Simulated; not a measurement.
## KRbHgO2 (built on the sites of a database entry of Rb2HgO2): vibrational entropy S against temperature, fitted and tested on a withheld row

System: KRbHgO2 (built on the sites of a database entry of Rb2HgO2), 1 K, 1 Rb, 1 Hg and 2 O in the cell, space group I4mm. Cell as run: a = 7.628, b = 7.628, c = 7.628 Å, angles 149.3, 149.3, 43.9°, 5 atoms. From the study “KRbHgO2 (built on the sites of a database entry of Rb2HgO2): phonons and vibrational spectra”.

Method: DFT PBE+D3(BJ), scalar-relativistic, plane waves, PAW. Settings shared by all rows: cutoff 420 eV, 8×8×8 k-mesh, 2×2×2 q-mesh, fixed occupations. The program's warnings: phonon interpolation lacks quadrupole term. Without the field, the optical modes at Γ span 63 to 600 cm⁻¹. With the macroscopic field of the longitudinal modes the top of the zone-centre spectrum lies at 668 cm⁻¹, against 600 cm⁻¹ without it. The q mesh stands for a supercell only 8.1 Å across, so branches between the solved wavevectors are rough. Spin-orbit coupling is left out, which can matter for the heavy elements here. The starting cell was built on a prototype and not taken from a measurement, so the phase need not exist. These are harmonic frequencies at zero temperature: anharmonic shifts, linewidths and thermal expansion are left out.

Harmonic thermodynamic functions per atom, from the density of states. Interpolated from a 2×2×2 q mesh, rough between the solved points.

Results; the value marked ? is withheld:

| temperature (K) | vibrational entropy S (J/mol-atom/K) |
| --- | --- |
| 0 | 0.00 |
| 50 | 6.56 |
| 100 | 15.84 |
| 200 | 28.87 |
| 300 | ? |
| 400 | 44.32 |
| 500 | 49.61 |
| 600 | 54.01 |
| 700 | 57.76 |
| 800 | 61.02 |
| 900 | 63.92 |
| 1000 | 66.51 |

Q: What vibrational entropy S should the row at temperature = 300 K hold? Fit a suitable law to the other rows.

**Law.** At high temperature the harmonic entropy is S = 3R [ln(T/θ₀) + 1] + b/T², with kθ₀ the geometric mean of ħω, so S − 3R ln T is a straight line in 1/T² (3R = 24.943 J/(mol K), T in K). Only rows from 300 K up are used. In symbols, S − 3R ln T = c0 + c1 (10⁴/T²), with vibrational entropy S in J/mol-atom/K.

**Fit.** Least squares on 7 rows: the means are 0.026951 for 10⁴/T² and -105.57 for S − 3R ln T; the sums about the means are Sxx = 0.00210642 and Sxy = 0.0265598. So c1 = Sxy/Sxx = 12.609 and c0 = -105.57 − c1 × 0.026951 = -105.91.

| temperature (K) | 10⁴/T² | S − 3R ln T | computed | fit | computed − fit |
| --- | --- | --- | --- | --- | --- |
| 400 | 0.0625 | -105.1275 | 44.32 | 44.326 | -0.006 |
| 500 | 0.04 | -105.4035 | 49.61 | 49.608 | 0.002 |
| 600 | 0.027778 | -105.5512 | 54.01 | 54.001 | 0.009 |
| 700 | 0.020408 | -105.6462 | 57.76 | 57.754 | 0.006 |
| 800 | 0.015625 | -105.7169 | 61.02 | 61.024 | -0.004 |
| 900 | 0.012346 | -105.7549 | 63.92 | 63.921 | -0.001 |
| 1000 | 0.01 | -105.7929 | 66.51 | 66.519 | -0.009 |

The intercept is 3R (1 − ln θ₀), so θ₀ = exp(1 − c0/3R) = 190 K, or 132 cm⁻¹.

**Prediction.** At temperature = 300 K, 10⁴/T² = 0.11111, the fit gives S − 3R ln T = -104.5090, so the law predicts 37.763 J/mol-atom/K. The computed value is 37.69 J/mol-atom/K, 0.073 below the prediction (0.2 % of it). The row lies beyond the fitted rows, so this is an extrapolation.

So the prediction fails: the law follows the fitted rows but not this one.

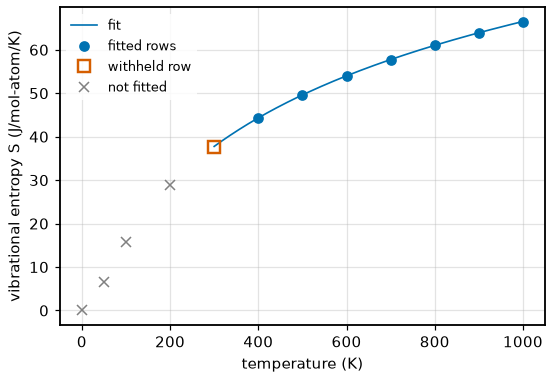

The rows, the fitted law and the withheld row.

The run (DFPT phonons, PBE+D3(BJ), KRbHgO2, 5 atoms, k-mesh 8×8×8, cutoff 420 eV, q-mesh 2×2×2) took 3.1 min on 8 threads of AMD EPYC 9R45 (Zen 5), shared host.

[Hosts, paths, dates, database ids (printed as entryN), source tags and the programs' standing remarks are cut or masked in the printed files.]
